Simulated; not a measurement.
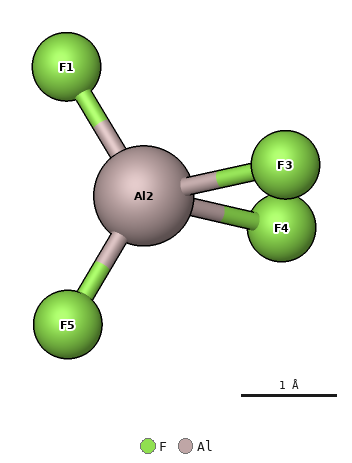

*The structure as given in the input (ball-and-stick view, seen at a tilt; atoms are numbered from 1 in the order of the input). Sticks mark near contacts.*

Bond lengths as drawn: Al–F 1.65 to 1.78 Å.

## Single-point calculation, with input and output: AlF$_{4}$

- system: AlF$_{4}$, multiplicity 2
- method: PBE0/def2-SVP, UKS, dispersion D4

The geometry was optimised with B3LYP/def2-SVP.

### Input file
```yaml
crystal:
  periodic: [false, false, false]
  atoms:
    - {symbol: F, position_ang: [-0.056404, -0.299954, 1.766185]}
    - {symbol: Al, position_ang: [0.179191, 0.077239, 0.180127]}
    - {symbol: F, position_ang: [-1.318150, 0.504048, -0.687952]}
    - {symbol: F, position_ang: [-0.303224, -1.214621, -0.948631]}
    - {symbol: F, position_ang: [1.498487, 0.933288, -0.309728]}
basis:
  gaussian: {orbitals: def2-SVP}
magnetization: {spin_polarized: true, initial_magnetization: 1}
hamiltonian: {xc: {name: PBE0}, dispersion: d4}
```

Run on 1 thread of Arm Neoverse V2, 24 GiB of memory available, shared host.

Run as:
```bash
dft run in.yaml --threads 1 --pin off --max-ram 3480MiB --events-out events.jsonl --progress --plain --runs-dir runs
```

### Log
```
Functional definition: PBE0
  name "PBE0"
  parameter a = 0.25
  parameter kappa = 0.804
  parameter beta = 0.06672455060314922
  exchange = (1 - a)*pbe_x(kappa = kappa, mu = beta*pi^2/3) + a*exact_x
  correlation = pbe_c(beta = beta)
667 factors; integrals over basis functions are off by at most 3.6e-4 eV
mean field evaluation 1: about -17439.9686 eV, gradient 3.5e1 eV
mean field evaluation 2: about -17435.2049 eV, gradient 5.3e1 eV
mean field evaluation 4: about -17443.7258 eV, gradient 1.1e0 eV
mean field evaluation 8: about -17443.8388 eV, gradient 3.0e-1 eV
mean field evaluation 16: about -17443.8391 eV, gradient 5.4e-4 eV
mean field -17443.83906495 eV, -641.0492617783 hartree, gradient 1.7e-5 eV, S^2 0.754950; 2 other end points of the search recorded, 0 dependent functions left out
reference -17443.83909427 eV, -641.0492628555 hartree; 25, 24 occupied and 49, 50 virtual orbitals, 667 factors
Total energy: -17443.89805630 eV, -641.0514296702 hartree
```

### Key numbers

| quantity | value |
| --- | --- |
| outcome | converged |
| total energy | −641.051430 hartree |
| SCF energy | −641.049263 hartree |
| dispersion energy | −0.002167 hartree |
| basis functions | 74 |
| ⟨S²⟩ | 0.755 |
| SCF solution under orbital rotations | stable |
| wall time | 3.3 s |
| peak memory | 0.17 GiB |
